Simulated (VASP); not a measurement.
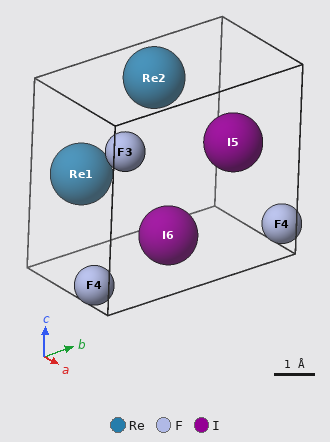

The starting structure (spheres-only view of the cell of the calculation, seen slightly off an axis; atoms are numbered from 1 in the order of the input).

## Molecular dynamics of ReIF (part 1 of 5)

- system: ReIF (disordered cell, 6 atoms in the cell)
- method: Kohn-Sham DFT of a periodic cell, PBE, VASP PAW PBE potentials, recommended, no spin polarisation (VASP 6.6.1)

**INCAR**
```
SYSTEM = ReIF
PREC = Accurate
ENCUT = 520
EDIFF = 1E-5
ISMEAR = -1
SIGMA = 0.025
LREAL = .FALSE.
LASPH = .TRUE.
NELM = 100
ALGO = Normal
ISIF = 2
LWAVE = .FALSE.
LCHARG = .FALSE.
GGA = PE
NBANDS = 30
IBRION = 0
NSW = 40
POTIM = 1.5
TEBEG = 300.0
TEEND = 300.0
ISYM = 0
NELMIN = 4
RANDOM_SEED = 574801 0 0
MDALGO = 3
LANGEVIN_GAMMA = 10 10 10
```

**KPOINTS**
```
regular mesh
0
G
  3 3 3
  0 0 0
```

**POSCAR**
```
ReIF
1.0
    4.7748880000      1.8479930000      0.2907290000
   -0.8706570000      4.8349630000      1.3115360000
    0.1340850000      0.1698650000      5.1553100000
Re F I
2 2 2
Direct
    0.1902090000      0.1871910000      0.4814220000
    0.2029660000      0.5545020000      0.8741100000
    0.7518670000      0.1696060000      0.7473760000
    0.8397880000      0.9919910000      0.1221100000
    0.6981340000      0.7751360000      0.5859410000
    0.6804420000      0.4524400000      0.1955160000
```

Command:
```bash
cat potpaw_PBE.64/Re/POTCAR potpaw_PBE.64/F/POTCAR potpaw_PBE.64/I/POTCAR > POTCAR
mpirun -np 1 vasp_std > vasp.out
```

**OSZICAR**
```
N       E                     dE             d eps       ncg     rms          rms(c)
DAV:   1     0.216870761512E+03    0.21687E+03   -0.19533E+04  1632   0.139E+03
DAV:   2    -0.102020034671E+02   -0.22707E+03   -0.21487E+03  1616   0.334E+02
DAV:   3    -0.281370128569E+02   -0.17935E+02   -0.16902E+02  1560   0.966E+01
DAV:   4    -0.286871201142E+02   -0.55011E+00   -0.53569E+00  1568   0.205E+01
DAV:   5    -0.286967327909E+02   -0.96127E-02   -0.95388E-02  1384   0.286E+00    0.232E+01
DAV:   6    -0.270229840895E+02    0.16737E+01   -0.36611E+01  1544   0.673E+01    0.186E+01
DAV:   7    -0.246297486998E+02    0.23932E+01   -0.34502E+01  1592   0.718E+01    0.114E+01
DAV:   8    -0.252848139668E+02   -0.65507E+00   -0.14973E+01  1512   0.290E+01    0.132E+01
DAV:   9    -0.236746057667E+02    0.16102E+01   -0.69479E+00  1608   0.220E+01    0.436E+00
DAV:  10    -0.237116596657E+02   -0.37054E-01   -0.62610E-01  1352   0.551E+00    0.305E+00
DAV:  11    -0.236682872379E+02    0.43372E-01   -0.19064E-01  1568   0.369E+00    0.184E+00
DAV:  12    -0.236737087094E+02   -0.54215E-02   -0.72091E-02  1488   0.240E+00    0.871E-01
DAV:  13    -0.236680455259E+02    0.56632E-02   -0.19628E-02  1548   0.129E+00    0.210E-01
DAV:  14    -0.236678576541E+02    0.18787E-03   -0.27938E-03  1312   0.413E-01    0.126E-01
DAV:  15    -0.236678770624E+02   -0.19408E-04   -0.37521E-04  1384   0.173E-01    0.372E-02
DAV:  16    -0.236678732126E+02    0.38497E-05   -0.18406E-05   650   0.670E-02
      1 T=   294. E= -.23440220E+02 F= -.23667873E+02 E0= -.23659112E+02  EK= 0.22765E+00 SP= 0.00E+00 SK= 0.00E+00
       N       E                     dE             d eps       ncg     rms          rms(c)
DAV:   1    -0.236664849478E+02    0.13921E-02   -0.13146E+00   870   0.760E+00    0.196E-01
DAV:   2    -0.236747426829E+02   -0.82577E-02   -0.83381E-02  1310   0.251E+00    0.164E-01
DAV:   3    -0.236749229542E+02   -0.18027E-03   -0.60061E-03  1504   0.995E-01    0.194E-01
DAV:   4    -0.236745936698E+02    0.32928E-03   -0.18700E-03  1128   0.360E-01    0.713E-02
DAV:   5    -0.236745709129E+02    0.22757E-04   -0.13260E-04   696   0.151E-01    0.590E-02
DAV:   6    -0.236745454786E+02    0.25434E-04   -0.12080E-04   992   0.114E-01    0.128E-02
DAV:   7    -0.236745487774E+02   -0.32988E-05   -0.34310E-05   712   0.680E-02
      2 T=   300. E= -.23441848E+02 F= -.23674549E+02 E0= -.23665908E+02  EK= 0.23270E+00 SP= 0.00E+00 SK= 0.00E+00
       N       E                     dE             d eps       ncg     rms          rms(c)
DAV:   1    -0.237091953233E+02   -0.34650E-01   -0.25247E-01   908   0.384E+00    0.138E-01
DAV:   2    -0.237120443586E+02   -0.28490E-02   -0.29518E-02  1206   0.122E+00    0.966E-02
DAV:   3    -0.237120308890E+02    0.13470E-04   -0.13006E-03  1512   0.414E-01    0.669E-02
DAV:   4    -0.237120147906E+02    0.16098E-04   -0.25283E-04   706   0.152E-01    0.584E-02
DAV:   5    -0.237119991989E+02    0.15592E-04   -0.97566E-05   492   0.119E-01    0.457E-02
DAV:   6    -0.237119865359E+02    0.12663E-04   -0.10030E-05   468   0.550E-02    0.323E-02
DAV:   7    -0.237119794538E+02    0.70820E-05   -0.11826E-05   474   0.930E-02
      3 T=   346. E= -.23443663E+02 F= -.23711979E+02 E0= -.23703458E+02  EK= 0.26832E+00 SP= 0.00E+00 SK= 0.00E+00
       N       E                     dE             d eps       ncg     rms          rms(c)
DAV:   1    -0.237757885042E+02   -0.63802E-01   -0.15133E-02  1296   0.219E+00    0.738E-02
DAV:   2    -0.237762698576E+02   -0.48135E-03   -0.52281E-03  1068   0.519E-01    0.319E-02
DAV:   3    -0.237762973159E+02   -0.27458E-04   -0.40793E-04  1102   0.188E-01    0.525E-02
DAV:   4    -0.237762759869E+02    0.21329E-04   -0.15112E-04   462   0.117E-01    0.286E-02
DAV:   5    -0.237762730252E+02    0.29618E-05   -0.14607E-05   510   0.569E-02
      4 T=   426. E= -.23445762E+02 F= -.23776273E+02 E0= -.23767925E+02  EK= 0.33051E+00 SP= 0.00E+00 SK= 0.00E+00
       N       E                     dE             d eps       ncg     rms          rms(c)
DAV:   1    -0.238654232224E+02   -0.89147E-01   -0.20444E-02  1302   0.273E+00    0.672E-02
DAV:   2    -0.238661565975E+02   -0.73338E-03   -0.77481E-03  1012   0.624E-01    0.572E-02
DAV:   3    -0.238662023154E+02   -0.45718E-04   -0.87146E-04  1262   0.279E-01    0.778E-02
DAV:   4    -0.238661602195E+02    0.42096E-04   -0.21736E-04   528   0.137E-01    0.444E-02
DAV:   5    -0.238661540986E+02    0.61209E-05   -0.85975E-06   484   0.441E-02
      5 T=   546. E= -.23442741E+02 F= -.23866154E+02 E0= -.23858054E+02  EK= 0.42341E+00 SP= 0.00E+00 SK= 0.00E+00
       N       E                     dE             d eps       ncg     rms          rms(c)
DAV:   1    -0.239712487318E+02   -0.10509E+00   -0.51153E-02  1266   0.353E+00    0.870E-02
DAV:   2    -0.239728151849E+02   -0.15665E-02   -0.16429E-02   940   0.932E-01    0.478E-02
DAV:   3    -0.239728777431E+02   -0.62558E-04   -0.85774E-04  1416   0.281E-01    0.585E-02
DAV:   4    -0.239728623094E+02    0.15434E-04   -0.12252E-04   480   0.118E-01    0.441E-02
DAV:   5    -0.239728571892E+02    0.51202E-05   -0.13482E-05   462   0.666E-02
      6 T=   699. E= -.23430649E+02 F= -.23972857E+02 E0= -.23965118E+02  EK= 0.54221E+00 SP= 0.00E+00 SK= 0.00E+00
       N       E                     dE             d eps       ncg     rms          rms(c)
DAV:   1    -0.240939518819E+02   -0.12109E+00   -0.99794E-02  1258   0.448E+00    0.122E-01
DAV:   2    -0.240970011971E+02   -0.30493E-02   -0.31660E-02   936   0.134E+00    0.746E-02
DAV:   3    -0.240971234680E+02   -0.12227E-03   -0.16781E-03  1444   0.441E-01    0.898E-02
DAV:   4    -0.240970756128E+02    0.47855E-04   -0.33714E-04   542   0.184E-01    0.593E-02
DAV:   5    -0.240970630610E+02    0.12552E-04   -0.16328E-05   486   0.899E-02    0.430E-02
DAV:   6    -0.240970565624E+02    0.64987E-05   -0.21567E-05   524   0.907E-02
      7 T=   891. E= -.23406265E+02 F= -.24097057E+02 E0= -.24089788E+02  EK= 0.69079E+00 SP= 0.00E+00 SK= 0.00E+00
       N       E                     dE             d eps       ncg     rms          rms(c)
DAV:   1    -0.242282124934E+02   -0.13115E+00   -0.72994E-02  1266   0.468E+00    0.136E-01
DAV:   2    -0.242309895878E+02   -0.27771E-02   -0.29117E-02   950   0.130E+00    0.663E-02
DAV:   3    -0.242311042985E+02   -0.11471E-03   -0.15989E-03  1496   0.423E-01    0.779E-02
DAV:   4    -0.242310491937E+02    0.55105E-04   -0.48016E-04   608   0.197E-01    0.418E-02
DAV:   5    -0.242310416075E+02    0.75862E-05   -0.50920E-05   596   0.109E-01
      8 T=  1056. E= -.23412288E+02 F= -.24231042E+02 E0= -.24224330E+02  EK= 0.81875E+00 SP= 0.00E+00 SK= 0.00E+00
       N       E                     dE             d eps       ncg     rms          rms(c)
DAV:   1    -0.243619316780E+02   -0.13088E+00   -0.72490E-02  1278   0.490E+00    0.107E-01
DAV:   2    -0.243650309224E+02   -0.30992E-02   -0.31598E-02  1054   0.136E+00    0.113E-01
DAV:   3    -0.243650923383E+02   -0.61416E-04   -0.23918E-03  1480   0.457E-01    0.109E-01
DAV:   4    -0.243650108100E+02    0.81528E-04   -0.35227E-04   560   0.186E-01    0.657E-02
DAV:   5    -0.243650019153E+02    0.88948E-05   -0.71580E-05   770   0.111E-01
      9 T=  1185. E= -.23446106E+02 F= -.24365002E+02 E0= -.24358821E+02  EK= 0.91890E+00 SP= 0.00E+00 SK= 0.00E+00
       N       E                     dE             d eps       ncg     rms          rms(c)
DAV:   1    -0.244962195074E+02   -0.13121E+00   -0.43529E-02  1380   0.497E+00    0.944E-02
DAV:   2    -0.244982956780E+02   -0.20762E-02   -0.21223E-02   906   0.110E+00    0.722E-02
DAV:   3    -0.244983561122E+02   -0.60434E-04   -0.93446E-04  1448   0.329E-01    0.701E-02
DAV:   4    -0.244983318427E+02    0.24269E-04   -0.17364E-04   480   0.136E-01    0.555E-02
DAV:   5    -0.244983197205E+02    0.12122E-04   -0.20889E-05   516   0.812E-02    0.329E-02
DAV:   6    -0.244983181232E+02    0.15974E-05   -0.34072E-05   596   0.113E-01
     10 T=  1372. E= -.23434002E+02 F= -.24498318E+02 E0= -.24492598E+02  EK= 0.10643E+01 SP= 0.00E+00 SK= 0.00E+00
       N       E                     dE             d eps       ncg     rms          rms(c)
DAV:   1    -0.246334647848E+02   -0.13515E+00   -0.45726E-02  1406   0.524E+00    0.175E-01
DAV:   2    -0.246353817624E+02   -0.19170E-02   -0.20325E-02   910   0.995E-01    0.609E-02
DAV:   3    -0.246355034868E+02   -0.12172E-03   -0.14634E-03  1504   0.401E-01    0.907E-02
DAV:   4    -0.246354317128E+02    0.71774E-04   -0.52558E-04   474   0.206E-01    0.485E-02
DAV:   5    -0.246354257235E+02    0.59892E-05   -0.65443E-05   814   0.993E-02
     11 T=  1549. E= -.23434452E+02 F= -.24635426E+02 E0= -.24630109E+02  EK= 0.12010E+01 SP= 0.00E+00 SK= 0.00E+00
       N       E                     dE             d eps       ncg     rms          rms(c)
DAV:   1    -0.247657376971E+02   -0.13031E+00   -0.73229E-02  1400   0.571E+00    0.131E-01
DAV:   2    -0.247689962331E+02   -0.32585E-02   -0.33211E-02   892   0.133E+00    0.774E-02
DAV:   3    -0.247690718828E+02   -0.75650E-04   -0.11982E-03  1424   0.396E-01    0.650E-02
DAV:   4    -0.247690739531E+02   -0.20703E-05   -0.17155E-04   640   0.144E-01    0.670E-02
DAV:   5    -0.247690573324E+02    0.16621E-04   -0.10450E-04   492   0.125E-01    0.471E-02
DAV:   6    -0.247690474150E+02    0.99174E-05   -0.23084E-05   468   0.745E-02
     12 T=  1695. E= -.23454798E+02 F= -.24769047E+02 E0= -.24764033E+02  EK= 0.13142E+01 SP= 0.00E+00 SK= 0.00E+00
       N       E                     dE             d eps       ncg     rms          rms(c)
DAV:   1    -0.248959569215E+02   -0.12690E+00   -0.15443E-01  1278   0.646E+00    0.191E-01
DAV:   2    -0.249014134866E+02   -0.54566E-02   -0.55766E-02  1068   0.180E+00    0.142E-01
DAV:   3    -0.249016051429E+02   -0.19166E-03   -0.56969E-03  1488   0.698E-01    0.157E-01
DAV:   4    -0.249013801055E+02    0.22504E-03   -0.12152E-03  1112   0.312E-01    0.649E-02
DAV:   5    -0.249013727452E+02    0.73603E-05   -0.10724E-04   858   0.113E-01    0.525E-02
DAV:   6    -0.249013625426E+02    0.10203E-04   -0.11621E-05   480   0.737E-02    0.379E-02
DAV:   7    -0.249013600710E+02    0.24716E-05   -0.37465E-05   644   0.682E-02
     13 T=  1837. E= -.23476676E+02 F= -.24901360E+02 E0= -.24896578E+02  EK= 0.14247E+01 SP= 0.00E+00 SK= 0.00E+00
       N       E                     dE             d eps       ncg     rms          rms(c)
DAV:   1    -0.250212538156E+02   -0.11989E+00   -0.43150E-01  1258   0.792E+00    0.239E-01
DAV:   2    -0.250313175998E+02   -0.10064E-01   -0.10246E-01  1034   0.238E+00    0.172E-01
DAV:   3    -0.250317031358E+02   -0.38554E-03   -0.68735E-03  1480   0.818E-01    0.191E-01
DAV:   4    -0.250314724729E+02    0.23066E-03   -0.16276E-03  1440   0.363E-01    0.115E-01
DAV:   5    -0.250314490004E+02    0.23472E-04   -0.13236E-04   634   0.127E-01    0.937E-02
DAV:   6    -0.250314191920E+02    0.29808E-04   -0.34123E-05   504   0.130E-01    0.629E-02
DAV:   7    -0.250314323028E+02   -0.13111E-04   -0.29761E-04  1184   0.134E-01    0.234E-02
DAV:   8    -0.250314279621E+02    0.43407E-05   -0.17998E-05   674   0.561E-02
     14 T=  1944. E= -.23523756E+02 F= -.25031428E+02 E0= -.25026803E+02  EK= 0.15077E+01 SP= 0.00E+00 SK= 0.00E+00
       N       E                     dE             d eps       ncg     rms          rms(c)
DAV:   1    -0.251557544627E+02   -0.12432E+00   -0.10972E-01  1414   0.666E+00    0.216E-01
DAV:   2    -0.251604018824E+02   -0.46474E-02   -0.47674E-02  1020   0.157E+00    0.113E-01
DAV:   3    -0.251606805704E+02   -0.27869E-03   -0.44708E-03  1464   0.664E-01    0.169E-01
DAV:   4    -0.251604447739E+02    0.23580E-03   -0.14469E-03  1034   0.334E-01    0.765E-02
DAV:   5    -0.251604397082E+02    0.50657E-05   -0.10840E-04   930   0.118E-01    0.685E-02
DAV:   6    -0.251604311181E+02    0.85901E-05   -0.89537E-06   486   0.552E-02
     15 T=  2038. E= -.23579687E+02 F= -.25160431E+02 E0= -.25155880E+02  EK= 0.15807E+01 SP= 0.00E+00 SK= 0.00E+00
       N       E                     dE             d eps       ncg     rms          rms(c)
DAV:   1    -0.252776378916E+02   -0.11720E+00   -0.15125E-01  1300   0.712E+00    0.196E-01
DAV:   2    -0.252836572896E+02   -0.60194E-02   -0.60951E-02  1074   0.185E+00    0.151E-01
DAV:   3    -0.252838081230E+02   -0.15083E-03   -0.54851E-03  1472   0.682E-01    0.160E-01
DAV:   4    -0.252836166165E+02    0.19151E-03   -0.10710E-03  1154   0.295E-01    0.745E-02
DAV:   5    -0.252836118863E+02    0.47302E-05   -0.72280E-05   812   0.892E-02
     16 T=  2160. E= -.23608008E+02 F= -.25283612E+02 E0= -.25279054E+02  EK= 0.16756E+01 SP= 0.00E+00 SK= 0.00E+00
       N       E                     dE             d eps       ncg     rms          rms(c)
DAV:   1    -0.253984728932E+02   -0.11486E+00   -0.83390E-02  1402   0.709E+00    0.221E-01
DAV:   2    -0.254026134137E+02   -0.41405E-02   -0.42686E-02  1006   0.146E+00    0.150E-01
DAV:   3    -0.254026868214E+02   -0.73408E-04   -0.17467E-03  1450   0.408E-01    0.142E-01
DAV:   4    -0.254026766794E+02    0.10142E-04   -0.29174E-04   620   0.181E-01    0.134E-01
DAV:   5    -0.254026645068E+02    0.12173E-04   -0.12511E-04   498   0.139E-01    0.115E-01
DAV:   6    -0.254026503853E+02    0.14122E-04   -0.74710E-05   862   0.929E-02    0.376E-02
DAV:   7    -0.254026526328E+02   -0.22475E-05   -0.21117E-05   560   0.692E-02
     17 T=  2285. E= -.23630713E+02 F= -.25402653E+02 E0= -.25398010E+02  EK= 0.17719E+01 SP= 0.00E+00 SK= 0.00E+00
       N       E                     dE             d eps       ncg     rms          rms(c)
DAV:   1    -0.255058592411E+02   -0.10321E+00   -0.14818E-01  1424   0.774E+00    0.304E-01
DAV:   2    -0.255126745484E+02   -0.68153E-02   -0.70526E-02  1058   0.192E+00    0.178E-01
DAV:   3    -0.255130291362E+02   -0.35459E-03   -0.10217E-02  1496   0.930E-01    0.226E-01
DAV:   4    -0.255125532933E+02    0.47584E-03   -0.32108E-03  1560   0.480E-01    0.709E-02
DAV:   5    -0.255125368222E+02    0.16471E-04   -0.10001E-04   514   0.124E-01    0.499E-02
DAV:   6    -0.255125278639E+02    0.89583E-05   -0.22090E-05   510   0.128E-01
     18 T=  2358. E= -.23683655E+02 F= -.25512528E+02 E0= -.25507690E+02  EK= 0.18289E+01 SP= 0.00E+00 SK= 0.00E+00
       N       E                     dE             d eps       ncg     rms          rms(c)
DAV:   1    -0.255949682870E+02   -0.82431E-01   -0.45791E-01  1260   0.920E+00    0.327E-01
DAV:   2    -0.256079301330E+02   -0.12962E-01   -0.13235E-01  1098   0.262E+00    0.263E-01
DAV:   3    -0.256082855381E+02   -0.35541E-03   -0.12565E-02  1512   0.102E+00    0.282E-01
DAV:   4    -0.256078088049E+02    0.47673E-03   -0.30054E-03  1576   0.477E-01    0.163E-01
DAV:   5    -0.256077868593E+02    0.21946E-04   -0.13628E-04   790   0.135E-01    0.127E-01
DAV:   6    -0.256077524691E+02    0.34390E-04   -0.99043E-05   740   0.166E-01    0.672E-02
DAV:   7    -0.256077659625E+02   -0.13493E-04   -0.21494E-04  1260   0.107E-01    0.182E-02
DAV:   8    -0.256077635422E+02    0.24203E-05   -0.10479E-05   566   0.455E-02
     19 T=  2484. E= -.23681407E+02 F= -.25607764E+02 E0= -.25602596E+02  EK= 0.19264E+01 SP= 0.00E+00 SK= 0.00E+00
       N       E                     dE             d eps       ncg     rms          rms(c)
DAV:   1    -0.256794872769E+02   -0.71721E-01   -0.12280E-01  1438   0.813E+00    0.285E-01
DAV:   2    -0.256859417531E+02   -0.64545E-02   -0.67012E-02   996   0.183E+00    0.186E-01
DAV:   3    -0.256862071732E+02   -0.26542E-03   -0.78272E-03  1512   0.856E-01    0.215E-01
DAV:   4    -0.256858340390E+02    0.37313E-03   -0.26412E-03  1568   0.437E-01    0.892E-02
DAV:   5    -0.256858160546E+02    0.17984E-04   -0.99009E-05   546   0.124E-01    0.638E-02
DAV:   6    -0.256857993709E+02    0.16684E-04   -0.31575E-05   492   0.134E-01    0.519E-02
DAV:   7    -0.256858077195E+02   -0.83486E-05   -0.19433E-04  1104   0.105E-01    0.175E-02
DAV:   8    -0.256858041848E+02    0.35348E-05   -0.80550E-06   480   0.582E-02
     20 T=  2610. E= -.23661488E+02 F= -.25685804E+02 E0= -.25680100E+02  EK= 0.20243E+01 SP= 0.00E+00 SK= 0.00E+00
       N       E                     dE             d eps       ncg     rms          rms(c)
DAV:   1    -0.257301865575E+02   -0.44379E-01   -0.17050E-01  1402   0.854E+00    0.310E-01
DAV:   2    -0.257383810297E+02   -0.81945E-02   -0.85394E-02  1020   0.207E+00    0.238E-01
DAV:   3    -0.257386378982E+02   -0.25687E-03   -0.86957E-03  1496   0.913E-01    0.247E-01
DAV:   4    -0.257382576514E+02    0.38025E-03   -0.27741E-03  1528   0.452E-01    0.132E-01
DAV:   5    -0.257382350281E+02    0.22623E-04   -0.18455E-04   832   0.142E-01    0.931E-02
DAV:   6    -0.257382136033E+02    0.21425E-04   -0.59937E-05   596   0.140E-01    0.599E-02
```

Cost: the PBE dynamics run behind this (6 atoms in its input) needed 14 min (wall time) on one MPI rank of Intel Xeon Platinum 8488C (Sapphire Rapids). The host was shared with other jobs.
